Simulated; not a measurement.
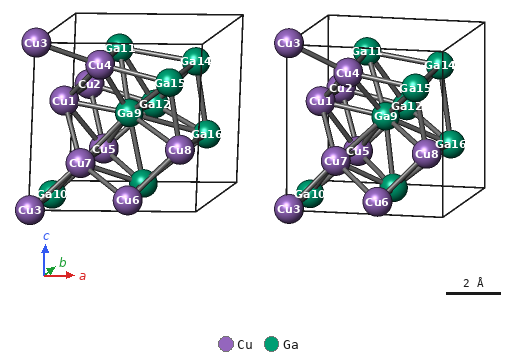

Two geometries of crystalline GaCu (a generated structure, set up in P1) (coarse preliminary run), drawn at one scale. One is the start of a relaxation, the other its converged end. Style: ball-and-stick. Shown: the cell of the calculation (origin shifted), slightly off an axis.

Method: DFT PBE, scalar-relativistic, plane waves, PAW. Set-up: plane-wave cutoff 420 eV; k-point mesh 4 × 4 × 3; occupations gaussian; smearing width 0.1 eV; no spin polarisation; cell and atoms relaxed; force threshold 0.04 eV/Å; at most 25 steps.

Which one is relaxed?

Answer. The left one is the relaxed one. Case: elements placed on the bcc lattice at random, relaxed further on a centred mesh. A Ga atom moves most relative to the cell: 0.25 Å along [−2 −1 0]. By element the largest moves are Ga 0.25 Å, Cu 0.18 Å. The volume changes by −0.4 %, with a 6.108 → 6.518 Å (+6.7 %), b 5.933 → 5.499 Å (−7.3 %), c 6.359 → 6.425 Å (+1.0 %), α 89.9° → 88.1°, β 89.5° → 85.6°, γ 90.3° → 88.6°. Some distances before and after: Cu–Cu 3.050 → 2.624 Å, Cu–Ga 3.296 → 2.880 Å, Cu–Ga 3.353 → 2.936 Å, Ga–Ga 2.863 → 3.213 Å. The space group stays P1 (No. 1). Over 8 accepted moves (9 points after the start) the energy falls by 0.382 eV per cell of the calculation. Largest force component: 0.27 eV/Å at the start, 0.012 eV/Å at the end. Pressure: 0.35 GPa at the start and 0.07 GPa at the end. At 1 point the geometry stayed and the basis and grid were re-selected for the new cell (energy shift of 2.3 meV per cell of the calculation at most each time). Cost: 9.8 min on 4 threads of Intel(R) Xeon(R) Processor @ 2.50GHz (Skylake/Cascade Lake), on a shared host, peak memory 1.5 GiB.
